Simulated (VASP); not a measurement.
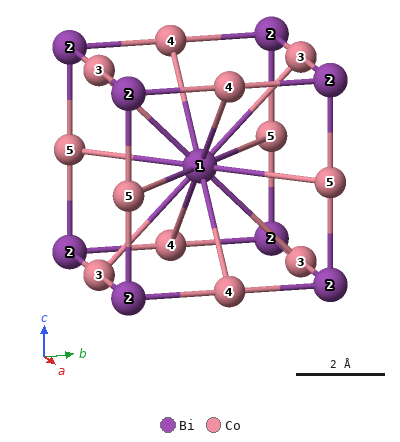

**Figure 1.** The structure as given in the input (ball-and-stick view of the cell of the calculation, seen slightly off an axis; atoms are numbered from 1 in the order of the input).

**Run report: Co₃Bi₂, optical-spectrum calculation (part 1 of 5)**

The run: optical-spectrum calculation of Co₃Bi₂ (5 atoms in the cell). Method and program: Kohn-Sham DFT of a periodic cell, PBEsol with D3, DFT+U, VASP PAW PBE potentials, recommended, spin-polarised (VASP 6.6.1).

The structure was built on a prototype by a generator; it need not be a known phase.

## OSZICAR
```
N       E                     dE             d eps       ncg     rms          rms(c)
DAV:   1     0.618146144957E+03    0.61815E+03   -0.21470E+04 12392   0.920E+02
DAV:   2     0.937705006603E+02   -0.52438E+03   -0.47613E+03 12160   0.277E+02
DAV:   3    -0.528992434494E+01   -0.99060E+02   -0.93650E+02 13252   0.118E+02
DAV:   4    -0.105997744196E+02   -0.53099E+01   -0.52799E+01 14224   0.290E+01
DAV:   5    -0.107525793643E+02   -0.15280E+00   -0.15274E+00 17568   0.433E+00    0.155E+01
DAV:   6    -0.151216042318E+02   -0.43690E+01   -0.21002E+01 15316   0.365E+01    0.330E+01
DAV:   7    -0.134970911843E+02    0.16245E+01   -0.44021E+01 14708   0.264E+01    0.133E+01
DAV:   8    -0.123100085116E+02    0.11871E+01   -0.40508E+00 14828   0.128E+01    0.583E+00
DAV:   9    -0.134885370531E+02   -0.11785E+01   -0.22399E+00 14344   0.454E+00    0.363E+00
DAV:  10    -0.140945139912E+02   -0.60598E+00   -0.10634E+00 13376   0.364E+00    0.230E+00
DAV:  11    -0.144376941971E+02   -0.34318E+00   -0.11990E+00 14712   0.295E+00    0.150E+00
DAV:  12    -0.145198336920E+02   -0.82139E-01   -0.13066E-01 15532   0.120E+00    0.922E-01
DAV:  13    -0.145627688577E+02   -0.42935E-01   -0.49381E-02 14328   0.108E+00    0.509E-01
DAV:  14    -0.145680716124E+02   -0.53028E-02   -0.20754E-02 15856   0.539E-01    0.346E-01
DAV:  15    -0.145702120699E+02   -0.21405E-02   -0.74978E-03 16236   0.288E-01    0.267E-01
DAV:  16    -0.145726479482E+02   -0.24359E-02   -0.76969E-03 16620   0.281E-01    0.207E-01
DAV:  17    -0.145746087093E+02   -0.19608E-02   -0.48257E-03 16732   0.183E-01    0.192E-01
DAV:  18    -0.145750486300E+02   -0.43992E-03   -0.56550E-04 14812   0.611E-02    0.191E-01
DAV:  19    -0.145753207414E+02   -0.27211E-03   -0.12271E-04 16772   0.248E-02    0.191E-01
DAV:  20    -0.145684843254E+02    0.68364E-02   -0.58420E-02 14124   0.660E-01    0.211E-01
DAV:  21    -0.145543372297E+02    0.14147E-01   -0.33033E-01 14652   0.149E+00    0.371E-01
DAV:  22    -0.145562249494E+02   -0.18877E-02   -0.94776E-03 13532   0.246E-01    0.357E-01
DAV:  23    -0.145544919750E+02    0.17330E-02   -0.84704E-03 14900   0.249E-01    0.403E-01
DAV:  24    -0.145547799882E+02   -0.28801E-03   -0.34506E-04 15236   0.632E-02    0.392E-01
DAV:  25    -0.145637946518E+02   -0.90147E-02   -0.24865E-01 14192   0.144E+00    0.276E-01
DAV:  26    -0.145692532334E+02   -0.54586E-02   -0.38037E-02 16484   0.558E-01    0.395E-01
DAV:  27    -0.145696018540E+02   -0.34862E-03   -0.21169E-03 13572   0.149E-01    0.448E-01
DAV:  28    -0.145672812029E+02    0.23207E-02   -0.90269E-03 14076   0.243E-01    0.424E-01
DAV:  29    -0.145634334394E+02    0.38478E-02   -0.29964E-02 15148   0.423E-01    0.371E-01
DAV:  30    -0.145624238613E+02    0.10096E-02   -0.50812E-03 16004   0.159E-01    0.320E-01
DAV:  31    -0.145617069604E+02    0.71690E-03   -0.21472E-03 15448   0.110E-01    0.276E-01
DAV:  32    -0.145601609508E+02    0.15460E-02   -0.11748E-02 14728   0.277E-01    0.207E-01
DAV:  33    -0.145594185560E+02    0.74239E-03   -0.50464E-03 16700   0.174E-01    0.164E-01
DAV:  34    -0.145596222100E+02   -0.20365E-03   -0.48899E-04 13764   0.752E-02    0.152E-01
DAV:  35    -0.145586220721E+02    0.10001E-02   -0.12491E-02 13840   0.295E-01    0.112E-01
DAV:  36    -0.145587784614E+02   -0.15639E-03   -0.40516E-04 14140   0.637E-02    0.112E-01
DAV:  37    -0.145584007881E+02    0.37767E-03   -0.40374E-03 14168   0.175E-01    0.837E-02
DAV:  38    -0.145582792163E+02    0.12157E-03   -0.11708E-03 16724   0.874E-02    0.633E-02
DAV:  39    -0.145582858617E+02   -0.66454E-05   -0.64960E-05 13160   0.233E-02    0.595E-02
DAV:  40    -0.145582783747E+02    0.74870E-05   -0.71576E-06 13832   0.613E-03    0.583E-02
DAV:  41    -0.145581798888E+02    0.98486E-04   -0.15133E-03 13560   0.996E-02    0.413E-02
DAV:  42    -0.145581667830E+02    0.13106E-04   -0.22026E-04 15984   0.347E-02    0.335E-02
DAV:  43    -0.145581568888E+02    0.98942E-05   -0.17525E-04 15016   0.292E-02    0.265E-02
DAV:  44    -0.145581516116E+02    0.52772E-05   -0.72099E-05 15944   0.181E-02    0.215E-02
DAV:  45    -0.145581518840E+02   -0.27241E-06   -0.29780E-05 14408   0.115E-02    0.161E-02
DAV:  46    -0.145581463627E+02    0.55213E-05   -0.84013E-05 14344   0.214E-02    0.105E-02
DAV:  47    -0.145581458896E+02    0.47307E-06   -0.13569E-05 14708   0.809E-03    0.668E-03
DAV:  48    -0.145581449078E+02    0.98185E-06   -0.16145E-05 11904   0.849E-03    0.443E-03
DAV:  49    -0.145581448404E+02    0.67395E-07   -0.22193E-06 10184   0.323E-03
   1 F= -.15891273E+02 E0= -.15889119E+02  d E =-.430900E-02  mag=     4.0000
 imaginary and real dielectric function
```

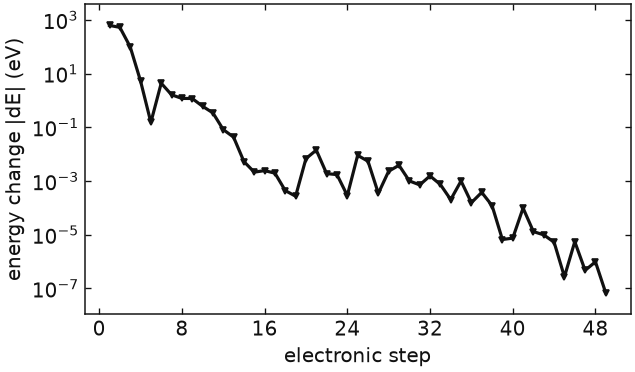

**Figure 2.** Convergence of the self-consistent field: energy change |dE| against the electronic step. It takes 49 electronic steps. The density is held fixed in the first few steps, and dE rises again when its update begins.

## Parts of OUTCAR
```
EDIFF = 1E-6
   ENCUT = 520
   GGA = PS
   ISIF = 2
   ISMEAR = 0
   ISPIN = 2
   IVDW = 11
   LASPH = True
   LORBIT = 11
   LREAL = False
   NELM = 150
   NUPDOWN = 4
   PREC = Accurate
 IVDW          = 11
 VDW_S6        =  1.00000000  s6, scaling of the dipole-dipole dispersion
 VDW_S8        =  0.61199999  s8, scaling of the dipole-quadrupole dispersion
 VDW_RADIUS    = 50.20216178  two-body interaction cutoff (in Angstroms)
 VDW_CNRADIUS  = 21.16708996  CN, coordination number cutoff (in Angstroms)

 ion  position               nearest neighbor table
   1  0.500  0.500  0.500-   3 3.40   4 3.40   5 3.40   3 3.40   4 3.40   3 3.40   5 3.40   3 3.40
                             4 3.40   5 3.40   4 3.40   5 3.40
   2  0.000  0.000  0.000-   3 2.41   4 2.41   5 2.41   5 2.41   4 2.41   3 2.41
   3  0.500  0.000  0.000-   2 2.41   2 2.41   1 3.40   1 3.40   1 3.40   1 3.40
   4  0.000  0.500  0.000-   2 2.41   2 2.41   1 3.40   1 3.40   1 3.40   1 3.40
   5  0.000  0.000  0.500-   2 2.41   2 2.41   1 3.40   1 3.40   1 3.40   1 3.40

  LATTYP: Found a simple cubic cell.
 ALAT       =     4.8144200000

  Lattice vectors:

 A1 = (   4.8144200000,   0.0000000000,   0.0000000000)
 A2 = (   0.0000000000,   4.8144200000,   0.0000000000)
 A3 = (   0.0000000000,   0.0000000000,   4.8144200000)

Analysis of symmetry for initial positions (statically):
=====================================================================
 Subroutine PRICEL returns:
 Original cell was already a primitive cell.

 Routine SETGRP: Setting up the symmetry group for a
 simple cubic supercell.

 Subroutine GETGRP returns: Found 48 space group operations
 (whereof 48 operations were pure point group operations)
 out of a pool of 48 trial point group operations.

The static configuration has the point symmetry O_h .

Analysis of symmetry for dynamics (positions and initial velocities):
=====================================================================
 Subroutine PRICEL returns:
 Original cell was already a primitive cell.

 Routine SETGRP: Setting up the symmetry group for a
 simple cubic supercell.

 Subroutine GETGRP returns: Found 48 space group operations
 (whereof 48 operations were pure point group operations)
 out of a pool of 48 trial point group operations.

The dynamic configuration has the point symmetry O_h .

Analysis of structural, dynamic, and magnetic symmetry:
=====================================================================
 Subroutine PRICEL returns:
 Original cell was already a primitive cell.

 Routine SETGRP: Setting up the symmetry group for a
 simple cubic supercell.

 Subroutine GETGRP returns: Found 16 space group operations
 (whereof 16 operations were pure point group operations)
 out of a pool of 48 trial point group operations.

The overall configuration has the point symmetry D_4h.

 Subroutine INISYM returns: Found 16 space group operations
 (whereof 16 operations are pure point group operations),
 and found     1 'primitive' translations

----------------------------------------------------------------------------------------

                                     Primitive cell

  volume of cell :     111.5917

  direct lattice vectors                    reciprocal lattice vectors
     4.814420000  0.000000000  0.000000000     0.207709340  0.000000000  0.000000000
     0.000000000  4.814420000  0.000000000     0.000000000  0.207709340  0.000000000
     0.000000000  0.000000000  4.814420000     0.000000000  0.000000000  0.207709340

  length of vectors
     4.814420000  4.814420000  4.814420000     0.207709340  0.207709340  0.207709340

  position of ions in fractional coordinates (direct lattice)
     0.500000000  0.500000000  0.500000000
     0.000000000  0.000000000  0.000000000
     0.500000000  0.000000000  0.000000000
     0.000000000  0.500000000  0.000000000
     0.000000000  0.000000000  0.500000000

  ion indices of the primitive-cell ions
   primitive index   ion index
                 1           1
                 2           2
                 3           3
                 4           4
                 5           5

----------------------------------------------------------------------------------------

 KPOINTS: k-points

Automatic generation of k-mesh.
 Grid dimensions read from file:
 generate k-points for:    6    6    6

 Generating k-lattice:

  Cartesian coordinates                     Fractional coordinates (reciprocal lattice)
     0.034618223  0.000000000  0.000000000     0.166666667  0.000000000  0.000000000
     0.000000000  0.034618223  0.000000000     0.000000000  0.166666667  0.000000000
     0.000000000  0.000000000  0.034618223     0.000000000  0.000000000  0.166666667

  Length of vectors
     0.034618223  0.034618223  0.034618223

  Shift w.r.t. Gamma in fractional coordinates (k-lattice)
     0.000000000  0.000000000  0.000000000

 Subroutine IBZKPT returns following result:
 ===========================================

 Found     40 irreducible k-points:

 Following reciprocal coordinates:
            Coordinates               Weight
  0.000000  0.000000  0.000000      1.000000
  0.166667  0.000000  0.000000      4.000000
  0.000000  0.166667  0.000000      2.000000
  0.333333  0.000000  0.000000      4.000000
  0.000000  0.333333  0.000000      2.000000
  0.500000  0.000000  0.000000      2.000000
  0.000000  0.500000  0.000000      1.000000
  0.166667  0.166667  0.000000      8.000000
  0.166667  0.000000  0.166667      4.000000
  0.333333  0.166667  0.000000      8.000000
  0.000000  0.333333  0.166667      8.000000
  0.166667  0.000000  0.333333      8.000000
  0.500000  0.166667  0.000000      4.000000
  0.000000  0.500000  0.166667      4.000000
  0.166667  0.000000  0.500000      4.000000
  0.333333  0.333333  0.000000      8.000000
  0.333333  0.000000  0.333333      4.000000
  0.500000  0.333333  0.000000      4.000000
  0.000000  0.500000  0.333333      4.000000
  0.333333  0.000000  0.500000      4.000000
  0.500000  0.500000  0.000000      2.000000
  0.500000  0.000000  0.500000      1.000000
  0.166667  0.166667  0.166667      8.000000
  0.333333  0.166667  0.166667     16.000000
 [... further k-points ...]
   k-points           NKPTS =     40   k-points in BZ     NKDIM =     40   number of bands    NBANDS=     76
   number of dos      NEDOS =   1000   number of ions     NIONS =      5
   total plane-waves  NPLWV =  46656
   dimension x,y,z NGX =    36 NGY =   36 NGZ =   36
   dimension x,y,z NGXF=    72 NGYF=   72 NGZF=   72
   ions per type =               2   3
   NGX,Y,Z   is equivalent  to a cutoff of  12.43, 12.43, 12.43 a.u.
   NGXF,Y,Z  is equivalent  to a cutoff of  24.86, 24.86, 24.86 a.u.
 SYSTEM =  unknown system
   PREC   = accura    normal or accurate (medium, high low for compatibility)
   ISTART =      0    job   : 0-new  1-cont  2-samecut
   ICHARG =      2    charge: 1-file 2-atom 10-const
   ISPIN  =      2    spin polarized calculation?
   LNONCOLLINEAR =      F non collinear calculations
   LSORBIT =      F    spin-orbit coupling
   LASPH  =      T    aspherical Exc in radial PAW
   ENCUT  =  520.0 eV  38.22 Ry    6.18 a.u.   8.95  8.95  8.95*2*pi/ulx,y,z
   NELM   =    150;   NELMIN=  2; NELMDL= -5     # of ELM steps
   EDIFF  = 0.1E-05   stopping-criterion for ELM
   LREAL  =      F    real-space projection
   EDIFFG = 0.1E-04   stopping-criterion for IOM
   NSW    =      0    number of steps for IOM
   IBRION =     -1    ionic relax: 0-MD 1-quasi-New 2-CG
   NFREE  =      0    steps in history (QN), initial steepest desc. (CG)
   ISIF   =      2    stress and relaxation
   ISYM   =      2    0-nonsym 1-usesym 2-fastsym
   POTIM  = 0.5000    time-step for ionic-motion
   TEBEG  =    0.0;   TEEND  =   0.0 temperature during run
   PSTRESS=    0.0 pullay stress
   NELECT =      57.0000    total number of electrons
   NUPDOWN=       4.0000    fix difference up-down
   EMIN   =  10.00;   EMAX   =-10.00  energy-range for DOS
   EFERMI =   0.00;   METHOD = LEGACY
   ISMEAR =     0;   SIGMA  =   0.05  broadening in eV -4-tet -1-fermi 0-gaus
   EFERMI_NEDOS =   21; number of points for ismear=-14 and -15
   IALGO  =     38    algorithm
   IMIX   =      4    mixing-type and parameters
     AMIX     =   0.40;   BMIX     =  1.00
     AMIX_MAG =   1.60;   BMIX_MAG =  1.00
  volume/ion in A,a.u.               =      22.32       150.61
  Fermi-wavevector in a.u.,A,eV,Ry     =   1.308647  2.472984 23.300748  1.712557
  Thomas-Fermi vector in A             =   2.439300
   LORBIT       =     11    0 simple, 1 ext, 2 COOP (PROOUT), +10 PAW based schemes
 LDA+U is selected, type is set to LDAUTYPE =  2
   angular momentum for each species LDAUL =    -1    2
   U (eV)           for each species LDAUU =   0.0  6.2
   J (eV)           for each species LDAUJ =   0.0  0.0
   GGA     = PS    functional components
   LHFCALC =     F    Hartree Fock is set to
   AEXX    =    0.0000 exact exchange contribution
   IVDW    =    11    specifies the selected vdW correction
   LEPSILON=     F    determine dielectric tensor
   LRPA    =     F    only Hartree local field effects (RPA)
 spin polarized calculation
 Gauss-broadening in eV      SIGMA  =   0.05
  energy-cutoff  :      520.00
  volume of cell :      111.59
 maximum number of plane-waves:      3028
 NGX is ok and might be reduce to    36
   NGX = 17   NGY = 17   NGZ = 17

atom =   3  type =  2  l = 2

 onsite density matrix

spin component  1

  0.9630  0.0000 -0.0000 -0.0000 -0.0000
  0.0000  0.9696 -0.0000  0.0000  0.0000
 -0.0000 -0.0000  0.9592 -0.0000  0.0059
 -0.0000  0.0000 -0.0000  0.9601 -0.0000
 -0.0000  0.0000  0.0059 -0.0000  0.9550

spin component  2

  0.9360  0.0000 -0.0000 -0.0000  0.0000
  0.0000  0.0240  0.0000  0.0000 -0.0000
 -0.0000  0.0000  0.1978 -0.0000 -0.3073
 -0.0000  0.0000 -0.0000  0.9321 -0.0000
  0.0000 -0.0000 -0.3073 -0.0000  0.5047

 occupancies and eigenvectors

  o =  0.0078  v =  0.0000  0.0000  0.0000  0.0000  0.0000  0.0000  0.0000  0.8505  0.0000  0.5260      0.0000  0.0000  0.0000  0.0000  0.0000  0.0000  0.0000  0.0000  0.0000  0.0000
  o =  0.0240  v =  0.0000  0.0000  0.0000  0.0000  0.0000  0.0000 -1.0000  0.0000 -0.0000  0.0000      0.0000  0.0000  0.0000  0.0000  0.0000  0.0000  0.0000  0.0000  0.0000  0.0000
  o =  0.6947  v =  0.0000  0.0000  0.0000  0.0000  0.0000  0.0000  0.0000  0.5260  0.0000 -0.8505      0.0000  0.0000  0.0000  0.0000  0.0000  0.0000  0.0000  0.0000  0.0000  0.0000
  o =  0.9321  v =  0.0000  0.0000  0.0000  0.0000  0.0000  0.0000  0.0000  0.0000 -1.0000 -0.0000      0.0000  0.0000  0.0000  0.0000  0.0000  0.0000  0.0000  0.0000  0.0000  0.0000
  o =  0.9360  v =  0.0000  0.0000  0.0000  0.0000  0.0000  1.0000  0.0000  0.0000  0.0000  0.0000      0.0000  0.0000  0.0000  0.0000  0.0000  0.0000  0.0000  0.0000  0.0000  0.0000
  o =  0.9508  v =  0.0000 -0.0000 -0.5773  0.0000  0.8165  0.0000  0.0000  0.0000  0.0000  0.0000      0.0000  0.0000  0.0000  0.0000  0.0000  0.0000  0.0000  0.0000  0.0000  0.0000
  o =  0.9601  v =  0.0000  0.0000 -0.0000  1.0000 -0.0000  0.0000  0.0000  0.0000  0.0000  0.0000      0.0000  0.0000  0.0000  0.0000  0.0000  0.0000  0.0000  0.0000  0.0000  0.0000
  o =  0.9630  v =  1.0000  0.0000  0.0000  0.0000  0.0000  0.0000  0.0000  0.0000  0.0000  0.0000      0.0000  0.0000  0.0000  0.0000  0.0000  0.0000  0.0000  0.0000  0.0000  0.0000
  o =  0.9634  v =  0.0000  0.0000 -0.8165 -0.0000 -0.5773  0.0000  0.0000  0.0000  0.0000  0.0000      0.0000  0.0000  0.0000  0.0000  0.0000  0.0000  0.0000  0.0000  0.0000  0.0000
  o =  0.9696  v =  0.0000  1.0000  0.0000 -0.0000  0.0000  0.0000  0.0000  0.0000  0.0000  0.0000      0.0000  0.0000  0.0000  0.0000  0.0000  0.0000  0.0000  0.0000  0.0000  0.0000

atom =   4  type =  2  l = 2

 onsite density matrix

spin component  1

  0.9343  0.0000  0.0000  0.0000  0.0000
  0.0000  0.9343  0.0000  0.0000  0.0000
  0.0000  0.0000  0.7289 -0.0000 -0.3438
  0.0000  0.0000 -0.0000  0.0205  0.0000
  0.0000  0.0000 -0.3438  0.0000  0.3319

spin component  2

  0.9353 -0.0000 -0.0000 -0.0000 -0.0000
 -0.0000  0.9353 -0.0000 -0.0000 -0.0000
 -0.0000 -0.0000  0.9328  0.0000 -0.0093
 -0.0000 -0.0000  0.0000  0.9443 -0.0000
 -0.0000 -0.0000 -0.0093 -0.0000  0.9221

 occupancies and eigenvectors
```

Time and hardware: the VASP run behind this (5 atoms in its input) took 14 min on one MPI rank of AMD EPYC 9R45 (Zen 5). The command was `mpirun -np 1 vasp_std > vasp.out`. The host was shared with other jobs, which can slow a run.
